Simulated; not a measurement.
# Run report: InH₄ClO₃, geometry relaxation (part 1 of 2)

- system: InH₄ClO₃
- method: RKS CAM-B3LYP-D4/def2-SVP

It belongs to a series of runs on one base structure; here: end point B relaxed. Figures and captions count atoms from 1; the log counts them from 0 in places.

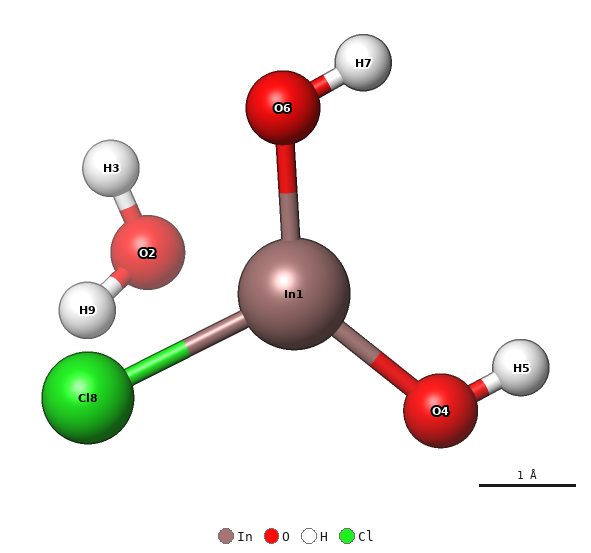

**Figure 1.** The input geometry (ball-and-stick view, seen at an oblique angle; atoms are numbered from 1 in the order of the input). Sticks mark near contacts. Bond lengths as drawn: Cl–In 2.41 Å, H–O 0.97 to 0.99 Å and In–O 1.97 to 1.98 Å.

**Input file**
```yaml
crystal:
  periodic: [false, false, false]
  atoms:
    - { symbol: In, position_ang: [0.076092, 0.520475, -0.455226] }
    - { symbol: O, position_ang: [-0.124003, 0.046975, 2.67445] }
    - { symbol: H, position_ang: [-1.084195, -0.023346, 2.784827] }
    - { symbol: O, position_ang: [1.815866, -0.133925, -1.121029] }
    - { symbol: H, position_ang: [1.796749, -1.046726, -1.442403] }
    - { symbol: O, position_ang: [-1.775357, -0.142518, -0.671168] }
    - { symbol: H, position_ang: [-1.828969, -1.034843, -1.042492] }
    - { symbol: Cl, position_ang: [0.160356, 2.654218, 0.667857] }
    - { symbol: H, position_ang: [0.030561, 1.02259, 2.651884] }
basis:
  gaussian: { orbitals: def2-SVP }
hamiltonian:
  xc: cam_b3lyp
  dispersion: d4
relax:
  f_tol: 0.03
  max_steps: 50
```

Hardware: 4 threads of Arm Neoverse V2, 24 GiB of memory available, shared host.

Launch command:
```bash
dft run input.yaml --threads 4 --pin off --max-ram 5120MiB --backend cpu --events-out ev --progress --plain --runs-dir out
```

**The program's output**
```
The last accepted step is kept in [file] (removed where the run ends without a failure and the disk answers)
Engine: dft, aarch64-unknown-linux-gnu
Functional definition: CAM-B3LYP
  parameter alpha = 0.19
  parameter beta = 0.46
  parameter omega = 0.33/bohr
  parameter ac = 0.81
  exchange = (1 - alpha - beta)*b88_x + beta*b88_x_sr(omega) + alpha*exact_x + beta*exact_x_lr(omega)
  correlation = (1 - ac)*vwn5_c + ac*lyp_c
1176 factors; integrals over basis functions are off by at most 3.8e-4 eV
339 factors; integrals over basis functions are off by at most 1.2e-6 eV
mean field evaluation 1: about -23881.4516 eV, gradient 8.1e1 eV
mean field evaluation 2: about -23867.0794 eV, gradient 1.2e2 eV
mean field evaluation 4: about -23893.5142 eV, gradient 4.7e0 eV
mean field evaluation 8: about -23893.5514 eV, gradient 1.4e-1 eV
mean field evaluation 16: about -23893.5514 eV, gradient 3.0e-5 eV
mean field -23893.55142626 eV, -878.0718192843 hartree, gradient 3.0e-5 eV, S^2 0.000000; 0 other end points of the search recorded, 0 dependent functions left out
the calculation of the forces begins
reference -23893.55156403 eV, -878.0718243470 hartree; 33, 33 occupied and 73, 73 virtual orbitals, 1176 factors
relax step   1: F+E_penalty+E_count = -23893.70646766 eV  Δ(F+E_penalty+E_count) = +0.000e0 eV  max|allowed force component| = 9.917e-1 eV/Å  Δτ_max = 0.0000 Å  (27 SCF iters, accepted)
these checks for a lower state are left out or cut short: starts, cluster_reference, orbital_swaps, neighbouring_geometries, increment
1176 factors; integrals over basis functions are off by at most 4.2e-4 eV
339 factors; integrals over basis functions are off by at most 1.2e-6 eV
mean field -23893.72986060 eV, -878.0783766252 hartree, gradient 6.1e-6 eV, S^2 0.000000; 0 other end points of the search recorded, 0 dependent functions left out
[... from here on the field's lines of each further geometry are left out, up to the last ...]
relax step   2: F+E_penalty+E_count = -23893.88847002 eV  Δ(F+E_penalty+E_count) = -1.820e-1 eV  max|allowed force component| = 9.885e-1 eV/Å  Δτ_max = 0.1962 Å  (32 SCF iters, accepted)
relax step   3: F+E_penalty+E_count = -23894.11399719 eV  Δ(F+E_penalty+E_count) = -2.255e-1 eV  max|allowed force component| = 1.042e0 eV/Å  Δτ_max = 0.1937 Å  (31 SCF iters, accepted)
relax step   4: F+E_penalty+E_count = -23894.20251279 eV  Δ(F+E_penalty+E_count) = -8.852e-2 eV  max|allowed force component| = 7.693e-1 eV/Å  Δτ_max = 0.1929 Å  (29 SCF iters, accepted)
relax step   5: F+E_penalty+E_count = -23894.23928435 eV  Δ(F+E_penalty+E_count) = -3.677e-2 eV  max|allowed force component| = 3.553e-1 eV/Å  Δτ_max = 0.1710 Å  (32 SCF iters, accepted)
relax step   6: F+E_penalty+E_count = -23894.25228923 eV  Δ(F+E_penalty+E_count) = -1.300e-2 eV  max|allowed force component| = 1.035e0 eV/Å  Δτ_max = 0.1949 Å  (32 SCF iters, accepted)
relax step   7: F+E_penalty+E_count = -23894.29197028 eV  Δ(F+E_penalty+E_count) = -3.968e-2 eV  max|allowed force component| = 5.651e-1 eV/Å  Δτ_max = 0.0886 Å  (30 SCF iters, accepted)
relax step   8: F+E_penalty+E_count = -23894.30750871 eV  Δ(F+E_penalty+E_count) = -1.554e-2 eV  max|allowed force component| = 4.043e-1 eV/Å  Δτ_max = 0.2000 Å  (33 SCF iters, accepted)
relax step   9: F+E_penalty+E_count = -23894.31323652 eV  Δ(F+E_penalty+E_count) = -5.728e-3 eV  max|allowed force component| = 3.170e-1 eV/Å  Δτ_max = 0.0197 Å  (35 SCF iters, accepted)
relax step  10: F+E_penalty+E_count = -23894.32726356 eV  Δ(F+E_penalty+E_count) = -1.403e-2 eV  max|allowed force component| = 1.262e0 eV/Å  Δτ_max = 0.1923 Å  (34 SCF iters, accepted)
relax step  11: F+E_penalty+E_count = -23894.35008198 eV  Δ(F+E_penalty+E_count) = -2.282e-2 eV  max|allowed force component| = 3.725e-1 eV/Å  Δτ_max = 0.0913 Å  (31 SCF iters, accepted)
relax step  12: F+E_penalty+E_count = -23894.35926358 eV  Δ(F+E_penalty+E_count) = -9.182e-3 eV  max|allowed force component| = 2.465e-1 eV/Å  Δτ_max = 0.0354 Å  (28 SCF iters, accepted)
relax step  13: F+E_penalty+E_count = -23894.37521351 eV  Δ(F+E_penalty+E_count) = -1.595e-2 eV  max|allowed force component| = 3.976e-1 eV/Å  Δτ_max = 0.1467 Å  (32 SCF iters, accepted)
relax step  14: F+E_penalty+E_count = -23894.38288682 eV  Δ(F+E_penalty+E_count) = -7.673e-3 eV  max|allowed force component| = 1.751e-1 eV/Å  Δτ_max = 0.0711 Å  (34 SCF iters, accepted)
relax step  15: F+E_penalty+E_count = -23894.37293703 eV  Δ(F+E_penalty+E_count) = +9.950e-3 eV  max|allowed force component| = 3.505e-1 eV/Å  Δτ_max = 0.0711 Å  (33 SCF iters, rejected (line search))
relax step  16: F+E_penalty+E_count = -23894.38607679 eV  Δ(F+E_penalty+E_count) = -3.190e-3 eV  max|allowed force component| = 4.278e-2 eV/Å  Δτ_max = 0.0347 Å  (35 SCF iters, accepted)
relax step  17: F+E_penalty+E_count = -23894.38789799 eV  Δ(F+E_penalty+E_count) = -1.821e-3 eV  max|allowed force component| = 1.858e-1 eV/Å  Δτ_max = 0.0645 Å  (35 SCF iters, accepted)
relax step  18: F+E_penalty+E_count = -23894.38949474 eV  Δ(F+E_penalty+E_count) = -1.597e-3 eV  max|allowed force component| = 2.252e-1 eV/Å  Δτ_max = 0.0490 Å  (35 SCF iters, accepted)
relax step  19: F+E_penalty+E_count = -23894.39156930 eV  Δ(F+E_penalty+E_count) = -2.075e-3 eV  max|allowed force component| = 2.377e-1 eV/Å  Δτ_max = 0.0568 Å  (34 SCF iters, accepted)
relax step  20: F+E_penalty+E_count = -23894.39357709 eV  Δ(F+E_penalty+E_count) = -2.008e-3 eV  max|allowed force component| = 2.144e-1 eV/Å  Δτ_max = 0.0444 Å  (34 SCF iters, accepted)
relax step  21: F+E_penalty+E_count = -23894.39239049 eV  Δ(F+E_penalty+E_count) = +1.187e-3 eV  max|allowed force component| = 4.430e-1 eV/Å  Δτ_max = 0.0915 Å  (30 SCF iters, rejected (line search))
relax step  22: F+E_penalty+E_count = -23894.39536925 eV  Δ(F+E_penalty+E_count) = -1.792e-3 eV  max|allowed force component| = 8.516e-2 eV/Å  Δτ_max = 0.0458 Å  (35 SCF iters, accepted)
relax step  23: F+E_penalty+E_count = -23894.39663843 eV  Δ(F+E_penalty+E_count) = -1.269e-3 eV  max|allowed force component| = 1.234e-1 eV/Å  Δτ_max = 0.0467 Å  (30 SCF iters, accepted)
relax step  24: F+E_penalty+E_count = -23894.39735475 eV  Δ(F+E_penalty+E_count) = -7.163e-4 eV  max|allowed force component| = 4.971e-2 eV/Å  Δτ_max = 0.0267 Å  (30 SCF iters, accepted)
relax step  25: F+E_penalty+E_count = -23894.39771698 eV  Δ(F+E_penalty+E_count) = -3.622e-4 eV  max|allowed force component| = 5.476e-2 eV/Å  Δτ_max = 0.0297 Å  (30 SCF iters, accepted)
the calculation of the forces begins
reference -23894.23613469 eV, -878.0969818550 hartree; 33, 33 occupied and 73, 73 virtual orbitals, 1176 factors
relax step  26: F+E_penalty+E_count = -23894.39780551 eV  Δ(F+E_penalty+E_count) = -8.853e-5 eV  max|allowed force component| = 2.686e-2 eV/Å  Δτ_max = 0.0187 Å  (30 SCF iters, accepted)
1176 factors; integrals over basis functions are off by at most 5.0e-4 eV
339 factors; integrals over basis functions are off by at most 8.0e-7 eV
mean field evaluation 192: about -23894.2367 eV, gradient 4.1e-2 eV
```

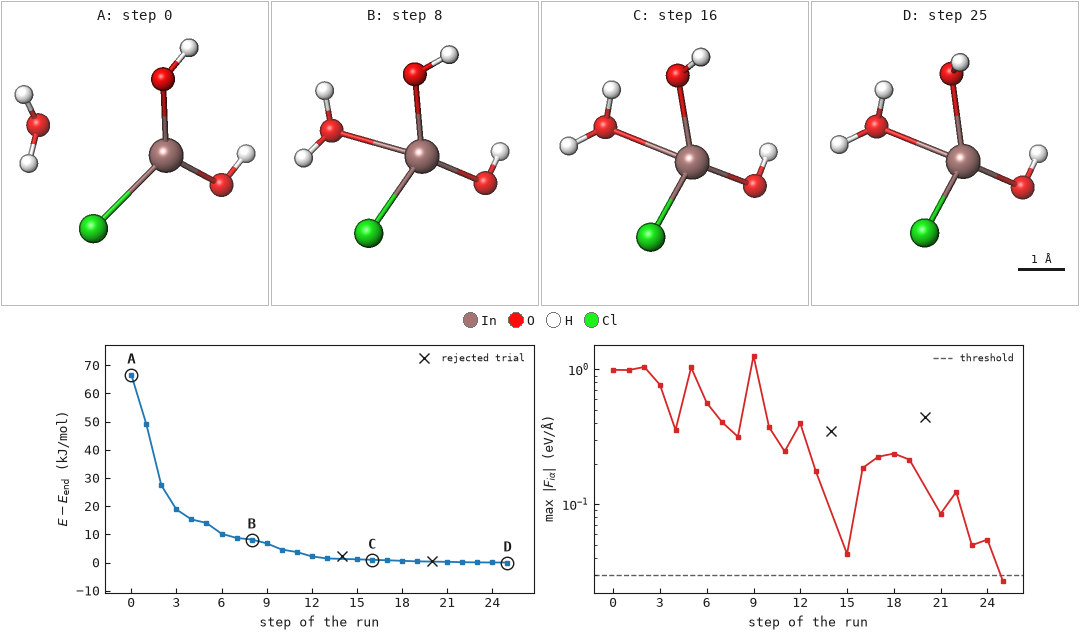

**Figure 2.** Frames of the relaxation (ball-and-stick view, seen at a tilt) above the curves, on which the letters mark them (the first geometry is step 0 here and step 1 in the log).

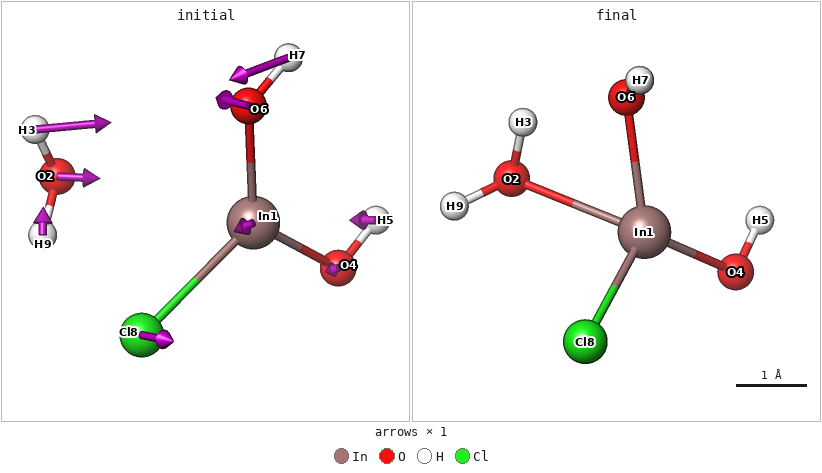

**Figure 3.** Before (left) and after (right) the relaxation, at one scale (ball-and-stick view, seen at a tilt). The pink arrows give the displacements, at true length. The largest move after the best rigid fit is that of H3, 1.11 Å. Largest moves by element: H 1.11 Å, O 0.83 Å, Cl 0.73 Å, In 0.36 Å. Distances before and after: In1–O2 3.172 → 2.293 Å, In1–Cl8 2.413 → 2.341 Å, In1–O6 1.978 → 2.030 Å, O2–H3 0.969 → 0.991 Å. New bonds form: In1–O2 (3.17 → 2.29 Å). Among the angles that change: O4–In1–O6 132.6° → 122.9°, O4–In1–Cl8 114.8° → 119.2°, H3–O2–H9 103.3° → 107.6°. Over 25 geometry steps the energy falls by 66.7 kJ/mol. The largest force component goes from 0.99 to 0.027 eV/Å. The line search rejected the trial steps at points 14, 20 (counted from 0) and went back. (Atoms are counted from 1 in the order of the input.)

```
mean field -23894.23599947 eV, -878.0969768855 hartree, gradient 2.4e-5 eV, S^2 0.000000; 1 other end points of the search recorded, 0 dependent functions left out
the calculation of the forces begins
reference -23894.23613469 eV, -878.0969818550 hartree; 33, 33 occupied and 73, 73 virtual orbitals, 1176 factors
Total energy: -23894.39794074 eV, -878.1029281175 hartree
Atom 0 at     0.231240     0.602024    -0.126828 Å, force     0.009570     0.002363    -0.010281 eV/Å
Atom 1 at    -0.053540    -0.048997     2.053454 Å, force     0.003944     0.000386    -0.009385 eV/Å
Atom 2 at    -0.929181    -0.386622     1.734454 Å, force    -0.010131    -0.005844     0.006618 eV/Å
Atom 3 at     1.918507    -0.125919    -0.859228 Å, force     0.001174     0.026857     0.001898 eV/Å
Atom 4 at     1.883904    -1.085032    -0.960680 Å, force    -0.001322    -0.026188    -0.002831 eV/Å
Atom 5 at    -1.477929    -0.486468    -0.003709 Å, force    -0.019444     0.003885    -0.007902 eV/Å
Atom 6 at    -2.241530    -0.188238    -0.511015 Å, force     0.019980    -0.005610     0.014010 eV/Å
Atom 7 at    -0.037701     2.922450     0.031341 Å, force     0.000036     0.000139     0.002271 eV/Å
Atom 8 at    -0.226669     0.659702     2.688912 Å, force    -0.003807     0.004012     0.005600 eV/Å
Dipole moment:    -0.497492    -0.328692     0.363955 e Å
```

**Trajectory as extended XYZ (Å, eV, eV/Å), 26 frames, from step=1 to step=26**
```
9
Properties=species:S:1:pos:R:3:forces:R:3 step=1 energy=-23893.70647
In    0.0761    0.5205   -0.4552   -0.0059   0.6610   0.9917
O    -0.1240    0.0470    2.6745    0.0575   0.8561  -0.5262
H    -1.0842   -0.0233    2.7848    0.0954   0.0078  -0.0165
O     1.8159   -0.1339   -1.1210   -0.0018  -0.1072  -0.0450
H     1.7967   -1.0467   -1.4424   -0.0006   0.1046   0.0376
O    -1.7754   -0.1425   -0.6712    0.0060  -0.1266  -0.0371
H    -1.8290   -1.0348   -1.0425   -0.0053   0.1116   0.0292
Cl    0.1604    2.6542    0.6679   -0.0248  -0.6901  -0.4103
H     0.0306    1.0226    2.6519   -0.1205  -0.8171  -0.0234
9
Properties=species:S:1:pos:R:3:forces:R:3 step=2 energy=-23893.88847
In    0.0789    0.5087   -0.3321   -0.0821  -0.2602   0.5259
O    -0.1304    0.0607    2.4788   -0.7917   0.9885   0.1048
H    -1.0671   -0.0188    2.7807    0.8254  -0.1619  -0.4283
O     1.8013   -0.1304   -1.0759   -0.0409  -0.1168   0.0195
H     1.7804   -1.0299   -1.4321   -0.0276   0.1184   0.0663
O    -1.7683   -0.1486   -0.6274   -0.0049  -0.1702  -0.0493
H    -1.8200   -1.0214   -1.0428    0.0149   0.1422   0.0495
Cl    0.1596    2.6169    0.6627    0.0424   0.3374   0.0259
H     0.0327    1.0257    2.6347    0.0645  -0.8773  -0.3144
9
Properties=species:S:1:pos:R:3:forces:R:3 step=3 energy=-23894.11400
In    0.0634    0.4770   -0.1416   -0.0555  -0.1783   0.1570
O    -0.1227    0.0602    2.2858   -0.8427   1.0421   0.5367
H    -1.0318   -0.0585    2.6652    0.8777  -0.2134  -0.6784
O     1.7714   -0.1356   -0.9588   -0.0578  -0.2896   0.0078
H     1.7373   -1.0024   -1.3957   -0.0461   0.2872   0.1999
O    -1.7729   -0.1720   -0.5387   -0.0615  -0.3950  -0.1264
H    -1.8094   -1.0019   -1.0449    0.0396   0.3705   0.2017
Cl    0.1762    2.6922    0.6330    0.0240   0.1794   0.0876
H     0.0555    1.0039    2.5425    0.1222  -0.8029  -0.3859
9
Properties=species:S:1:pos:R:3:forces:R:3 step=4 energy=-23894.20251
In    0.0399    0.4600   -0.0565    0.0764   0.2100  -0.4310
O    -0.0748    0.0969    2.1782   -0.6560   0.2401   0.7693
H    -0.9883   -0.0987    2.4817    0.4907  -0.1400  -0.3268
O     1.7471   -0.1498   -0.8664    0.0348  -0.2832  -0.0467
H     1.7008   -0.9928   -1.3432   -0.0221   0.2193   0.1658
O    -1.7912   -0.2000   -0.4703   -0.0733  -0.4010  -0.1004
H    -1.8112   -0.9843   -1.0451    0.0041   0.3587   0.2224
Cl    0.1782    2.7157    0.6679   -0.0167   0.0705  -0.0036
H     0.0667    1.0158    2.5004    0.1621  -0.2743  -0.2491
9
Properties=species:S:1:pos:R:3:forces:R:3 step=5 energy=-23894.23928
In    0.0655    0.5760   -0.1488   -0.1762  -0.3416   0.1209
O    -0.0622    0.0714    2.0991   -0.1683   0.1674   0.3025
H    -0.9813   -0.1638    2.3237    0.1788  -0.0671  -0.2286
O     1.7800   -0.1868   -0.8264   -0.1694   0.1205  -0.0295
H     1.6907   -1.0479   -1.2561   -0.0422   0.0780   0.0667
O    -1.7794   -0.2212   -0.3172    0.3553  -0.0057  -0.1817
H    -1.8247   -0.9336   -0.9733   -0.0465   0.1984   0.1349
Cl    0.1244    2.7919    0.6970    0.0298  -0.0081  -0.1612
H     0.0541    0.9769    2.4487    0.0387  -0.1416  -0.0240
9
Properties=species:S:1:pos:R:3:forces:R:3 step=6 energy=-23894.25229
In    0.0724    0.5656   -0.1212    0.0458   0.1155   0.1346
O     0.0042    0.0734    2.1449   -1.0345   0.6076   0.3570
H    -0.8949   -0.3282    2.2645    0.8287   0.3855  -0.1409
O     1.7679   -0.1618   -0.8548   -0.0726  -0.3688  -0.1894
H     1.6825   -1.0766   -1.1755    0.0541   0.3809   0.1519
O    -1.7688   -0.2090   -0.2671    0.0915  -0.3743  -0.3539
H    -1.8659   -0.8408   -1.0043   -0.0056   0.3833   0.4134
Cl    0.1449    2.8385    0.5632   -0.0342  -0.1803  -0.0524
H    -0.0753    1.0019    2.4971    0.1268  -0.9494  -0.3202
```

Cost: the CAM-B3LYP-D4/def2-SVP relaxation behind this (9 atoms in its input) needed 44 s of wall time on 4 threads of Arm Neoverse V2. The machine was shared, and the program was a development build.
